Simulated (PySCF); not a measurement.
# triplet CH4S at 6 levels

We compute a comparison of 6 runs (U-r2SCAN/cc-pVTZ, U-wB97M-V/cc-pVTZ, UB2PLYP/cc-pVTZ, UBHLYP/cc-pVTZ, UPBE/cc-pVTZ, UPBE0/cc-pVTZ) of triplet CH4S. Input form: a Python script.

The results are computed with PySCF 2.14.0.

2 further runs of the same task are left out: 2 set aside as unsound or not needed. Runs told in other sessions of the task aren't counted.

## (1) The structure to begin with

CH4S has 6 atoms, charge 0, and is taken as a triplet. SMILES of the parent species: `CS`. The coordinates come from a GFN2-xTB relaxation. That shape belongs to the parent species and isn't relaxed for this state.

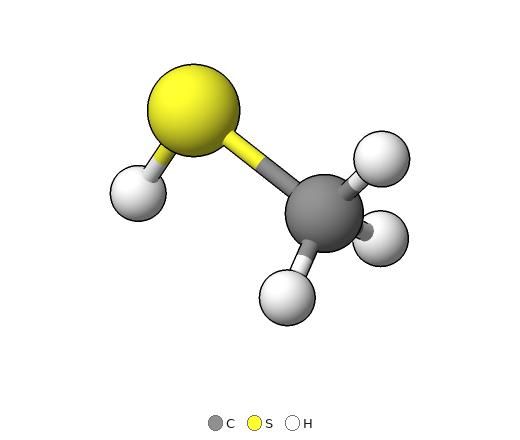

Viewed from a chosen angle; carbon grey, sulfur yellow, hydrogen white.

## (2) The energy at U-r2SCAN/cc-pVTZ (run 1)

Contents of mol.xyz:

```xyz
6

C     -0.147600    -0.292240    -0.383640
S      0.566370     0.045410     1.257020
H     -1.177690     0.050770    -0.412920
H     -0.111630    -1.368700    -0.517730
H      0.446400     0.196670    -1.149940
H      0.424140     1.368100     1.207200
```

Contents of run.py:

```python
from pyscf import gto, dft

mol = gto.M(
    atom='mol.xyz',
    basis='cc-pvtz',
    charge=0,
    verbose=3,
    max_memory=1860,
    spin=2,
)

mf = dft.UKS(mol, xc='r2scan')
mf.grids.level = 5
mf.conv_tol = 1e-10
mf.kernel()
if not mf.converged:
    mf = mf.newton().run(mf.mo_coeff, mf.mo_occ)

e_tot = mf.e_tot
print('E(%s) = %.9f' % ('R2SCAN', e_tot))
```

Run with:

```console
$ OMP_NUM_THREADS=1 python run.py
```

The log of the run:

```text
WARN: HOMO -0.0452092428882107 >= LUMO -0.274783132938774

WARN: HOMO -0.0279376938042937 >= LUMO -0.191625066712128

WARN: HOMO -0.0394949063153263 >= LUMO -0.199312357561794

WARN: HOMO -0.0529789118471413 >= LUMO -0.208816537926445

WARN: HOMO -0.0497444686183339 >= LUMO -0.201206714068674

WARN: HOMO -0.0508527362377595 >= LUMO -0.20246009590012

WARN: HOMO -0.0509105647307582 >= LUMO -0.202086616453199

WARN: HOMO -0.050961244601913 >= LUMO -0.202122922272974

WARN: HOMO -0.0509962148327698 >= LUMO -0.202186116476733

WARN: HOMO -0.0510000486665163 >= LUMO -0.202199501050718

WARN: HOMO -0.0510142446288935 >= LUMO -0.202213470251479

WARN: HOMO -0.0510140723534693 >= LUMO -0.202214457240597

WARN: HOMO -0.0510146900846031 >= LUMO -0.202214614799068

WARN: HOMO -0.0510150021374614 >= LUMO -0.202214968247629

converged SCF energy = -438.490641064522  <S^2> = 2.0078148  2S+1 = 3.0052053
E(R2SCAN) = -438.490641065
```

Wall time 86 s (1 thread of Arm Neoverse V2, shared host); peak memory 0.72 GiB.

## (3) A single-point energy at U-wB97M-V/cc-pVTZ (run 2)

Contents of run.py:

```python
from pyscf import gto, dft

molecule = gto.M(
    atom='''
C     -0.278924    -0.552254    -0.724975
S      1.070284     0.085812     2.375424
H     -2.225512     0.095941    -0.780306
H     -0.210950    -2.586468    -0.978368
H      0.843574     0.371652    -2.173072
H      0.801508     2.585334     2.281277
''',
    max_memory=1860,
    spin=2,
    basis='cc-pvtz',
    verbose=3,
    unit='bohr',
)

calc0 = dft.UKS(molecule)
calc0.xc = 'wb97m-v'
calc0.grids.level = 5
calc0.conv_tol = 1e-10
calc0.nlcgrids.level = 1
calc0.kernel()
if not calc0.converged:
    calc0 = calc0.newton().run(calc0.mo_coeff, calc0.mo_occ)

energy = calc0.e_tot
print(f'total energy: {energy:.8f} hartree')
```

Run with:

```console
$ OMP_NUM_THREADS=1 python run.py
```

The log of the run:

```text
WARN: HOMO 0.0178722525521113 >= LUMO -0.287863312449597

converged SCF energy = -438.479523375387  <S^2> = 2.0036056  2S+1 = 3.0024028
total energy: -438.47952338 hartree
```

Wall time 2.3 min (1 thread of Arm Neoverse V2, shared host); peak memory 0.73 GiB.

Run 3 isn't shown in full; the table further down has it.

## (4) A single-point energy at UBHLYP/cc-pVTZ (run 4)

Contents of run.py:

```python
from pyscf import gto, dft

mol = gto.M(
    atom='''
C     -0.147600    -0.292240    -0.383640
S      0.566370     0.045410     1.257020
H     -1.177690     0.050770    -0.412920
H     -0.111630    -1.368700    -0.517730
H      0.446400     0.196670    -1.149940
H      0.424140     1.368100     1.207200
''',
    basis='cc-pvtz',
    verbose=3,
    spin=2,
    max_memory=1860,
)

myscf = dft.UKS(mol, xc='bhandhlyp')
myscf.conv_tol = 1e-10
myscf.grids.level = 5
myscf.kernel()
if not myscf.converged:
    myscf = myscf.newton().run(myscf.mo_coeff, myscf.mo_occ)

e_final = myscf.e_tot
print('Final energy', e_final)
```

Run with:

```console
$ OMP_NUM_THREADS=1 python run.py
```

The log of the run:

```text
WARN: HOMO -0.00800616898288098 >= LUMO -0.285700720693896

WARN: HOMO -0.0992445629920073 >= LUMO -0.162099947455717

WARN: HOMO -0.0989243775039714 >= LUMO -0.141318735054966

WARN: HOMO -0.0988905771202884 >= LUMO -0.134300686689217

WARN: HOMO -0.100649426190405 >= LUMO -0.133368017705182

WARN: HOMO -0.100580372237314 >= LUMO -0.131758996468278

WARN: HOMO -0.100999320372255 >= LUMO -0.13207194832184

WARN: HOMO -0.100799957782268 >= LUMO -0.131697652970358

WARN: HOMO -0.100856291491702 >= LUMO -0.132059151804304

WARN: HOMO -0.100742525470668 >= LUMO -0.132272509652061

WARN: HOMO -0.100717189767515 >= LUMO -0.132362762632846

WARN: HOMO -0.100712117964765 >= LUMO -0.132385698906091

WARN: HOMO -0.100709534071354 >= LUMO -0.132389489017692

WARN: HOMO -0.100711703087653 >= LUMO -0.132392764572719

WARN: HOMO -0.100710737464192 >= LUMO -0.132392177669582

WARN: HOMO -0.100710924420989 >= LUMO -0.132392951721974

converged SCF energy = -438.51111474392  <S^2> = 2.0085972  2S+1 = 3.005726
Final energy -438.51111474392036
```

Run time: 41 s. Hardware: 1 thread of Arm Neoverse V2, shared host; peak memory 0.66 GiB.

Run 5 isn't shown in full; the table further down has it.

## (5) A single-point energy at UPBE0/cc-pVTZ (run 6)

Contents of calc.py:

```python
from pyscf import gto, dft

molecule = gto.M(
    atom='''
C     -0.147600    -0.292240    -0.383640
S      0.566370     0.045410     1.257020
H     -1.177690     0.050770    -0.412920
H     -0.111630    -1.368700    -0.517730
H      0.446400     0.196670    -1.149940
H      0.424140     1.368100     1.207200
''',
    verbose=3,
    basis='cc-pvtz',
    charge=0,
    spin=2,
    max_memory=1860,
)

myscf = dft.UKS(molecule)
myscf.xc = 'pbe0'
myscf.conv_tol = 1e-10
myscf.grids.level = 5
myscf.kernel()
if not myscf.converged:
    myscf = myscf.newton().run(myscf.mo_coeff, myscf.mo_occ)

e_final = myscf.e_tot
print('E = %.10f Eh' % e_final)
```

Run with:

```console
$ OMP_NUM_THREADS=1 python calc.py
```

The log of the run:

```text
WARN: HOMO -0.0318782808114264 >= LUMO -0.280983632077303

WARN: HOMO -0.0602317346445229 >= LUMO -0.180561946861571

WARN: HOMO -0.0721787119322492 >= LUMO -0.179017049260862

WARN: HOMO -0.0750425738101761 >= LUMO -0.176858834630716

WARN: HOMO -0.0743978162714001 >= LUMO -0.173407840265167

WARN: HOMO -0.0749842038395201 >= LUMO -0.173824632129646

WARN: HOMO -0.0749417531019301 >= LUMO -0.173528089170038

WARN: HOMO -0.0753352997014431 >= LUMO -0.174127760792853

WARN: HOMO -0.0752626996981238 >= LUMO -0.174149752906805

WARN: HOMO -0.0753005913311338 >= LUMO -0.174256052065388

WARN: HOMO -0.0753037881706362 >= LUMO -0.174274127927628

WARN: HOMO -0.0753059029595171 >= LUMO -0.174272942819973

WARN: HOMO -0.0753070155022648 >= LUMO -0.174275154004384

WARN: HOMO -0.0753065095612158 >= LUMO -0.174275099556196

converged SCF energy = -438.352827557585  <S^2> = 2.006171  2S+1 = 3.0041112
E = -438.3528275576 Eh
```

Run time: 36 s. Hardware: 1 thread of Arm Neoverse V2, shared host; peak memory 0.66 GiB.

## (6) All runs side by side

| run | level | nlc grid | frozen core orbitals | energy (Eh) | dipole moment (D) | HOMO energy (eV) | ⟨S²⟩ | wall time |
| --- | --- | --- | --- | --- | --- | --- | --- | --- |
| 1 | U-r2SCAN/cc-pVTZ | – | – | -438.490641 | 0.82 | -1.39 | 2.008 | 86 s |
| 2 | U-wB97M-V/cc-pVTZ | 1 | – | -438.479523 | 0.77 | -3.77 | 2.004 | 2.3 min |
| 3 | UB2PLYP/cc-pVTZ | – | 6 | -438.370838 | 0.72 | -2.70 | 2.010 | 44 s |
| 4 | UBHLYP/cc-pVTZ | – | – | -438.511115 | 0.67 | -2.74 | 2.009 | 41 s |
| 5 | UPBE/cc-pVTZ | – | – | -438.314572 | 0.53 | -1.28 | 2.003 | 31 s |
| 6 | UPBE0/cc-pVTZ | – | – | -438.352828 | 0.69 | -2.05 | 2.006 | 36 s |

## (7) Results

| quantity | value |
| --- | --- |
| run 6: total energy | -438.35283 Eh |
| run 6: dipole moment | 0.69 D |
| run 6: HOMO energy (highest over α and β) | -2.05 eV |
| run 6: ⟨S²⟩ | 2.006 |

The dipole moment (its size) runs from 0.53 D (UPBE/cc-pVTZ) to 0.82 D (U-r2SCAN/cc-pVTZ). Totals of different functionals can't be ranked against each other. All runs together took 6.3 min, the longest 2.3 min.
